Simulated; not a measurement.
# BHCl2F: molecular dynamics (part 1 of 3)

BHCl2F, multiplicity 2, computed with UHF/def2-SVP.

It belongs to a series of runs on one base structure; here: dynamics from the highest image of the converged band.

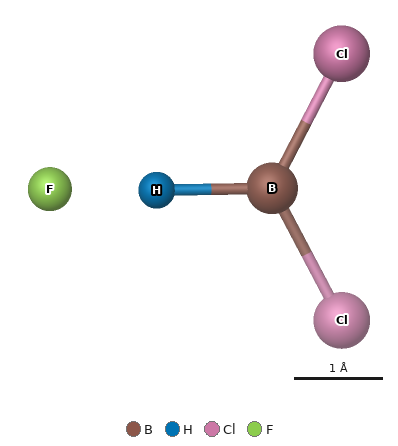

*The input geometry (ball-and-stick view, seen on its broad side).*

Bond lengths as drawn: B–Cl 1.73 Å and B–H 1.32 Å.

The input:
```yaml
crystal:
  periodic: [false, false, false]
  atoms:
    - { symbol: B, position_ang: [0.000123, 0.026534, -0.003469] }
    - { symbol: H, position_ang: [0.00029, 0.094323, 1.318731] }
    - { symbol: Cl, position_ang: [1.533741, -0.024217, -0.801911] }
    - { symbol: Cl, position_ang: [-1.533633, -0.024447, -0.801578] }
    - { symbol: F, position_ang: [-0.000521, -0.072194, 2.528227] }
magnetization:
  spin_polarized: true
  initial_magnetization: 1
basis:
  gaussian: { orbitals: def2-SVP }
hamiltonian:
  xc: hf
md:
  timestep: 0.5
  n_steps: 200
  ensemble: nve
  temperature: 300.0
  initial_velocities: maxwell_boltzmann
  seed: 2415
```

Run on 1 thread of Arm Neoverse V1, 24 GiB of memory available, shared host.

Launched with:
```bash
dft run input.yaml --threads 1 --pin off --max-ram 2048MiB --backend cpu --events-out ev --progress --plain --runs-dir out
```

The program's output:
```
Engine: dft, aarch64-unknown-linux-gnu
Functional definition: HF
  exchange = exact_x
  correlation = 0
703 factors; integrals over basis functions are off by at most 4.8e-4 eV
mean field evaluation 1: about -28385.4176 eV, gradient 2.4e1 eV
mean field evaluation 2: about -28385.4951 eV, gradient 2.4e1 eV
mean field evaluation 4: about -28388.8394 eV, gradient 3.7e0 eV
mean field evaluation 8: about -28389.2656 eV, gradient 3.7e-1 eV
mean field evaluation 16: about -28389.2771 eV, gradient 3.8e-5 eV
mean field -28389.27705529 eV, -1043.2866888389 hartree, gradient 3.8e-5 eV, S^2 0.783722; 0 other end points of the search recorded, 0 dependent functions left out
the calculation of the forces begins
reference -28389.27705529 eV, -1043.2866888389 hartree; 25, 24 occupied and 44, 45 virtual orbitals, 703 factors
md step     0: t =     0.00 fs  T =   300.0 K  F+E_penalty+E_count = -28389.27705529 eV  E_kin = 0.116334 eV  conserved = -28389.16072130 eV  (67 SCF iters)
these checks for a lower state are left out or cut short: starts, cluster_reference, orbital_swaps, neighbouring_geometries, increment
703 factors; integrals over basis functions are off by at most 4.8e-4 eV
mean field -28389.27676222 eV, -1043.2866780688 hartree, gradient 4.5e-5 eV, S^2 0.783842; 0 other end points of the search recorded, 0 dependent functions left out
the calculation of the forces begins
reference -28389.27676222 eV, -1043.2866780688 hartree; 25, 24 occupied and 44, 45 virtual orbitals, 703 factors
md step     1: t =     0.50 fs  T =   299.2 K  F+E_penalty+E_count = -28389.27676222 eV  E_kin = 0.116040 eV  conserved = -28389.16072192 eV  (59 SCF iters)
[... from here on the SCF iterations and repeated set-up lines of each step are left out, up to the last step ...]
md step     2: t =     1.00 fs  T =   297.1 K  F+E_penalty+E_count = -28389.27592561 eV  E_kin = 0.115205 eV  conserved = -28389.16072086 eV  (65 SCF iters)
md step     3: t =     1.50 fs  T =   293.6 K  F+E_penalty+E_count = -28389.27456917 eV  E_kin = 0.113851 eV  conserved = -28389.16071788 eV  (49 SCF iters)
md step     4: t =     2.00 fs  T =   288.9 K  F+E_penalty+E_count = -28389.27274737 eV  E_kin = 0.112035 eV  conserved = -28389.16071266 eV  (69 SCF iters)
md step     5: t =     2.50 fs  T =   283.3 K  F+E_penalty+E_count = -28389.27055119 eV  E_kin = 0.109847 eV  conserved = -28389.16070455 eV  (50 SCF iters)
md step     6: t =     3.00 fs  T =   277.0 K  F+E_penalty+E_count = -28389.26811871 eV  E_kin = 0.107426 eV  conserved = -28389.16069241 eV  (54 SCF iters)
md step     7: t =     3.50 fs  T =   270.7 K  F+E_penalty+E_count = -28389.26565404 eV  E_kin = 0.104980 eV  conserved = -28389.16067435 eV  (54 SCF iters)
md step     8: t =     4.00 fs  T =   265.1 K  F+E_penalty+E_count = -28389.26345960 eV  E_kin = 0.102813 eV  conserved = -28389.16064659 eV  (49 SCF iters)
md step     9: t =     4.50 fs  T =   261.5 K  F+E_penalty+E_count = -28389.26199439 eV  E_kin = 0.101391 eV  conserved = -28389.16060319 eV  (52 SCF iters)
md step    10: t =     5.00 fs  T =   261.6 K  F+E_penalty+E_count = -28389.26197288 eV  E_kin = 0.101439 eV  conserved = -28389.16053365 eV  (53 SCF iters)
md step    11: t =     5.50 fs  T =   268.5 K  F+E_penalty+E_count = -28389.26453448 eV  E_kin = 0.104113 eV  conserved = -28389.16042116 eV  (51 SCF iters)
md step    12: t =     6.00 fs  T =   287.0 K  F+E_penalty+E_count = -28389.27152011 eV  E_kin = 0.111280 eV  conserved = -28389.16023970 eV  (48 SCF iters)
md step    13: t =     6.50 fs  T =   324.8 K  F+E_penalty+E_count = -28389.28589528 eV  E_kin = 0.125939 eV  conserved = -28389.15995618 eV  (56 SCF iters)
md step    14: t =     7.00 fs  T =   393.9 K  F+E_penalty+E_count = -28389.31229718 eV  E_kin = 0.152752 eV  conserved = -28389.15954547 eV  (53 SCF iters)
md step    15: t =     7.50 fs  T =   511.7 K  F+E_penalty+E_count = -28389.35748080 eV  E_kin = 0.198440 eV  conserved = -28389.15904120 eV  (52 SCF iters)
md step    16: t =     8.00 fs  T =   699.6 K  F+E_penalty+E_count = -28389.42992515 eV  E_kin = 0.271285 eV  conserved = -28389.15864054 eV  (52 SCF iters)
md step    17: t =     8.50 fs  T =   975.2 K  F+E_penalty+E_count = -28389.53702507 eV  E_kin = 0.378152 eV  conserved = -28389.15887307 eV  (46 SCF iters)
md step    18: t =     9.00 fs  T =  1332.2 K  F+E_penalty+E_count = -28389.67739555 eV  E_kin = 0.516607 eV  conserved = -28389.16078856 eV  (78 SCF iters)
md step    19: t =     9.50 fs  T =  1702.2 K  F+E_penalty+E_count = -28389.82593479 eV  E_kin = 0.660064 eV  conserved = -28389.16587100 eV  (46 SCF iters)
md step    20: t =    10.00 fs  T =  1909.7 K  F+E_penalty+E_count = -28389.91499075 eV  E_kin = 0.740555 eV  conserved = -28389.17443525 eV  (45 SCF iters)
md step    21: t =    10.50 fs  T =  1699.8 K  F+E_penalty+E_count = -28389.83960015 eV  E_kin = 0.659144 eV  conserved = -28389.18045592 eV  (44 SCF iters)
md step    22: t =    11.00 fs  T =  1003.1 K  F+E_penalty+E_count = -28389.55824447 eV  E_kin = 0.388997 eV  conserved = -28389.16924741 eV  (46 SCF iters)
md step    23: t =    11.50 fs  T =   343.4 K  F+E_penalty+E_count = -28389.27872901 eV  E_kin = 0.133157 eV  conserved = -28389.14557186 eV  (46 SCF iters)
md step    24: t =    12.00 fs  T =   471.4 K  F+E_penalty+E_count = -28389.33305451 eV  E_kin = 0.182815 eV  conserved = -28389.15023944 eV  (47 SCF iters)
md step    25: t =    12.50 fs  T =  1250.0 K  F+E_penalty+E_count = -28389.65899520 eV  E_kin = 0.484720 eV  conserved = -28389.17427517 eV  (47 SCF iters)
md step    26: t =    13.00 fs  T =  1874.0 K  F+E_penalty+E_count = -28389.90716734 eV  E_kin = 0.726706 eV  conserved = -28389.18046153 eV  (47 SCF iters)
md step    27: t =    13.50 fs  T =  1969.6 K  F+E_penalty+E_count = -28389.93672224 eV  E_kin = 0.763775 eV  conserved = -28389.17294728 eV  (46 SCF iters)
md step    28: t =    14.00 fs  T =  1686.0 K  F+E_penalty+E_count = -28389.81893426 eV  E_kin = 0.653805 eV  conserved = -28389.16512949 eV  (46 SCF iters)
md step    29: t =    14.50 fs  T =  1272.7 K  F+E_penalty+E_count = -28389.65441056 eV  E_kin = 0.493533 eV  conserved = -28389.16087802 eV  (47 SCF iters)
md step    30: t =    15.00 fs  T =   884.3 K  F+E_penalty+E_count = -28389.50222462 eV  E_kin = 0.342899 eV  conserved = -28389.15932572 eV  (47 SCF iters)
md step    31: t =    15.50 fs  T =   581.6 K  F+E_penalty+E_count = -28389.38457650 eV  E_kin = 0.225516 eV  conserved = -28389.15906009 eV  (49 SCF iters)
md step    32: t =    16.00 fs  T =   376.6 K  F+E_penalty+E_count = -28389.30523509 eV  E_kin = 0.146055 eV  conserved = -28389.15918018 eV  (51 SCF iters)
md step    33: t =    16.50 fs  T =   265.9 K  F+E_penalty+E_count = -28389.26238306 eV  E_kin = 0.103128 eV  conserved = -28389.15925497 eV  (40 SCF iters)
md step    34: t =    17.00 fs  T =   247.2 K  F+E_penalty+E_count = -28389.25496511 eV  E_kin = 0.095841 eV  conserved = -28389.15912370 eV  (39 SCF iters)
md step    35: t =    17.50 fs  T =   325.7 K  F+E_penalty+E_count = -28389.28509193 eV  E_kin = 0.126312 eV  conserved = -28389.15877992 eV  (51 SCF iters)
md step    36: t =    18.00 fs  T =   515.1 K  F+E_penalty+E_count = -28389.35812893 eV  E_kin = 0.199745 eV  conserved = -28389.15838414 eV  (50 SCF iters)
md step    37: t =    18.50 fs  T =   830.0 K  F+E_penalty+E_count = -28389.48027231 eV  E_kin = 0.321860 eV  conserved = -28389.15841242 eV  (48 SCF iters)
md step    38: t =    19.00 fs  T =  1267.7 K  F+E_penalty+E_count = -28389.65149113 eV  E_kin = 0.491585 eV  conserved = -28389.15990634 eV  (48 SCF iters)
md step    39: t =    19.50 fs  T =  1768.9 K  F+E_penalty+E_count = -28389.85053882 eV  E_kin = 0.685957 eV  conserved = -28389.16458206 eV  (47 SCF iters)
md step    40: t =    20.00 fs  T =  2161.7 K  F+E_penalty+E_count = -28390.01206850 eV  E_kin = 0.838280 eV  conserved = -28389.17378851 eV  (46 SCF iters)
md step    41: t =    20.50 fs  T =  2146.1 K  F+E_penalty+E_count = -28390.01594773 eV  E_kin = 0.832229 eV  conserved = -28389.18371871 eV  (45 SCF iters)
md step    42: t =    21.00 fs  T =  1505.6 K  F+E_penalty+E_count = -28389.76201976 eV  E_kin = 0.583833 eV  conserved = -28389.17818650 eV  (46 SCF iters)
md step    43: t =    21.50 fs  T =   638.7 K  F+E_penalty+E_count = -28389.39668066 eV  E_kin = 0.247683 eV  conserved = -28389.14899740 eV  (46 SCF iters)
md step    44: t =    22.00 fs  T =   524.5 K  F+E_penalty+E_count = -28389.34587543 eV  E_kin = 0.203386 eV  conserved = -28389.14248960 eV  (46 SCF iters)
md step    45: t =    22.50 fs  T =  1348.7 K  F+E_penalty+E_count = -28389.69503209 eV  E_kin = 0.522999 eV  conserved = -28389.17203349 eV  (47 SCF iters)
md step    46: t =    23.00 fs  T =  2183.1 K  F+E_penalty+E_count = -28390.03171770 eV  E_kin = 0.846547 eV  conserved = -28389.18517065 eV  (49 SCF iters)
md step    47: t =    23.50 fs  T =  2399.4 K  F+E_penalty+E_count = -28390.10801255 eV  E_kin = 0.930436 eV  conserved = -28389.17757693 eV  (48 SCF iters)
md step    48: t =    24.00 fs  T =  2100.1 K  F+E_penalty+E_count = -28389.98187013 eV  E_kin = 0.814394 eV  conserved = -28389.16747655 eV  (48 SCF iters)
md step    49: t =    24.50 fs  T =  1602.4 K  F+E_penalty+E_count = -28389.78283739 eV  E_kin = 0.621391 eV  conserved = -28389.16144679 eV  (49 SCF iters)
md step    50: t =    25.00 fs  T =  1129.5 K  F+E_penalty+E_count = -28389.59687770 eV  E_kin = 0.437989 eV  conserved = -28389.15888857 eV  (48 SCF iters)
md step    51: t =    25.50 fs  T =   785.6 K  F+E_penalty+E_count = -28389.46273941 eV  E_kin = 0.304653 eV  conserved = -28389.15808611 eV  (51 SCF iters)
md step    52: t =    26.00 fs  T =   607.7 K  F+E_penalty+E_count = -28389.39351740 eV  E_kin = 0.235650 eV  conserved = -28389.15786702 eV  (51 SCF iters)
md step    53: t =    26.50 fs  T =   607.3 K  F+E_penalty+E_count = -28389.39321381 eV  E_kin = 0.235512 eV  conserved = -28389.15770213 eV  (40 SCF iters)
md step    54: t =    27.00 fs  T =   791.3 K  F+E_penalty+E_count = -28389.46445669 eV  E_kin = 0.306853 eV  conserved = -28389.15760356 eV  (51 SCF iters)
md step    55: t =    27.50 fs  T =  1160.8 K  F+E_penalty+E_count = -28389.60828312 eV  E_kin = 0.450127 eV  conserved = -28389.15815605 eV  (49 SCF iters)
md step    56: t =    28.00 fs  T =  1688.8 K  F+E_penalty+E_count = -28389.81554723 eV  E_kin = 0.654887 eV  conserved = -28389.16066051 eV  (49 SCF iters)
md step    57: t =    28.50 fs  T =  2272.8 K  F+E_penalty+E_count = -28390.04841322 eV  E_kin = 0.881361 eV  conserved = -28389.16705221 eV  (47 SCF iters)
md step    58: t =    29.00 fs  T =  2674.8 K  F+E_penalty+E_count = -28390.21548990 eV  E_kin = 1.037231 eV  conserved = -28389.17825864 eV  (45 SCF iters)
md step    59: t =    29.50 fs  T =  2537.1 K  F+E_penalty+E_count = -28390.17148030 eV  E_kin = 0.983839 eV  conserved = -28389.18764093 eV  (46 SCF iters)
md step    60: t =    30.00 fs  T =  1709.7 K  F+E_penalty+E_count = -28389.83749626 eV  E_kin = 0.663000 eV  conserved = -28389.17449634 eV  (46 SCF iters)
md step    61: t =    30.50 fs  T =   854.4 K  F+E_penalty+E_count = -28389.47227477 eV  E_kin = 0.331327 eV  conserved = -28389.14094798 eV  (47 SCF iters)
md step    62: t =    31.00 fs  T =  1022.3 K  F+E_penalty+E_count = -28389.54411451 eV  E_kin = 0.396424 eV  conserved = -28389.14769015 eV  (48 SCF iters)
md step    63: t =    31.50 fs  T =  2021.0 K  F+E_penalty+E_count = -28389.96457924 eV  E_kin = 0.783695 eV  conserved = -28389.18088393 eV  (47 SCF iters)
md step    64: t =    32.00 fs  T =  2742.3 K  F+E_penalty+E_count = -28390.25038325 eV  E_kin = 1.063423 eV  conserved = -28389.18696039 eV  (48 SCF iters)
md step    65: t =    32.50 fs  T =  2741.8 K  F+E_penalty+E_count = -28390.23914367 eV  E_kin = 1.063212 eV  conserved = -28389.17593130 eV  (47 SCF iters)
md step    66: t =    33.00 fs  T =  2270.7 K  F+E_penalty+E_count = -28390.04621956 eV  E_kin = 0.880524 eV  conserved = -28389.16569574 eV  (48 SCF iters)
md step    67: t =    33.50 fs  T =  1678.3 K  F+E_penalty+E_count = -28389.81093409 eV  E_kin = 0.650828 eV  conserved = -28389.16010614 eV  (54 SCF iters)
md step    68: t =    34.00 fs  T =  1183.4 K  F+E_penalty+E_count = -28389.61662176 eV  E_kin = 0.458900 eV  conserved = -28389.15772207 eV  (49 SCF iters)
md step    69: t =    34.50 fs  T =   888.0 K  F+E_penalty+E_count = -28389.50119012 eV  E_kin = 0.344334 eV  conserved = -28389.15685641 eV  (52 SCF iters)
md step    70: t =    35.00 fs  T =   832.1 K  F+E_penalty+E_count = -28389.47927157 eV  E_kin = 0.322679 eV  conserved = -28389.15659214 eV  (38 SCF iters)
md step    71: t =    35.50 fs  T =  1027.3 K  F+E_penalty+E_count = -28389.55520985 eV  E_kin = 0.398373 eV  conserved = -28389.15683712 eV  (52 SCF iters)
md step    72: t =    36.00 fs  T =  1459.7 K  F+E_penalty+E_count = -28389.72436439 eV  E_kin = 0.566048 eV  conserved = -28389.15831604 eV  (52 SCF iters)
md step    73: t =    36.50 fs  T =  2063.3 K  F+E_penalty+E_count = -28389.96267943 eV  E_kin = 0.800111 eV  conserved = -28389.16256819 eV  (49 SCF iters)
md step    74: t =    37.00 fs  T =  2666.1 K  F+E_penalty+E_count = -28390.20539786 eV  E_kin = 1.033873 eV  conserved = -28389.17152450 eV  (49 SCF iters)
md step    75: t =    37.50 fs  T =  2942.0 K  F+E_penalty+E_count = -28390.32530401 eV  E_kin = 1.140867 eV  conserved = -28389.18443697 eV  (48 SCF iters)
md step    76: t =    38.00 fs  T =  2516.5 K  F+E_penalty+E_count = -28390.16439650 eV  E_kin = 0.975862 eV  conserved = -28389.18853435 eV  (48 SCF iters)
md step    77: t =    38.50 fs  T =  1489.6 K  F+E_penalty+E_count = -28389.73920394 eV  E_kin = 0.577629 eV  conserved = -28389.16157509 eV  (47 SCF iters)
md step    78: t =    39.00 fs  T =   901.6 K  F+E_penalty+E_count = -28389.48430210 eV  E_kin = 0.349608 eV  conserved = -28389.13469404 eV  (49 SCF iters)
md step    79: t =    39.50 fs  T =  1532.9 K  F+E_penalty+E_count = -28389.75679345 eV  E_kin = 0.594421 eV  conserved = -28389.16237263 eV  (47 SCF iters)
md step    80: t =    40.00 fs  T =  2576.8 K  F+E_penalty+E_count = -28390.18812206 eV  E_kin = 0.999218 eV  conserved = -28389.18890397 eV  (48 SCF iters)
md step    81: t =    40.50 fs  T =  3001.0 K  F+E_penalty+E_count = -28390.34831122 eV  E_kin = 1.163709 eV  conserved = -28389.18460249 eV  (48 SCF iters)
md step    82: t =    41.00 fs  T =  2716.8 K  F+E_penalty+E_count = -28390.22530712 eV  E_kin = 1.053519 eV  conserved = -28389.17178840 eV  (48 SCF iters)
md step    83: t =    41.50 fs  T =  2102.2 K  F+E_penalty+E_count = -28389.97798326 eV  E_kin = 0.815173 eV  conserved = -28389.16281065 eV  (47 SCF iters)
md step    84: t =    42.00 fs  T =  1489.6 K  F+E_penalty+E_count = -28389.73593560 eV  E_kin = 0.577654 eV  conserved = -28389.15828207 eV  (49 SCF iters)
md step    85: t =    42.50 fs  T =  1065.6 K  F+E_penalty+E_count = -28389.56959460 eV  E_kin = 0.413223 eV  conserved = -28389.15637210 eV  (52 SCF iters)
md step    86: t =    43.00 fs  T =   914.2 K  F+E_penalty+E_count = -28389.51028279 eV  E_kin = 0.354490 eV  conserved = -28389.15579290 eV  (39 SCF iters)
md step    87: t =    43.50 fs  T =  1061.3 K  F+E_penalty+E_count = -28389.56771603 eV  E_kin = 0.411557 eV  conserved = -28389.15615923 eV  (40 SCF iters)
md step    88: t =    44.00 fs  T =  1489.3 K  F+E_penalty+E_count = -28389.73549068 eV  E_kin = 0.577540 eV  conserved = -28389.15795092 eV  (52 SCF iters)
md step    89: t =    44.50 fs  T =  2119.0 K  F+E_penalty+E_count = -28389.98422245 eV  E_kin = 0.821714 eV  conserved = -28389.16250806 eV  (49 SCF iters)
md step    90: t =    45.00 fs  T =  2763.1 K  F+E_penalty+E_count = -28390.24317529 eV  E_kin = 1.071481 eV  conserved = -28389.17169455 eV  (52 SCF iters)
md step    91: t =    45.50 fs  T =  3080.9 K  F+E_penalty+E_count = -28390.37963886 eV  E_kin = 1.194701 eV  conserved = -28389.18493793 eV  (49 SCF iters)
```

Time and hardware: the run behind this (5 atoms in its input) needed 3.8 min of wall time on one thread of Arm Neoverse V1. The machine was shared with other jobs. The program was a development build.
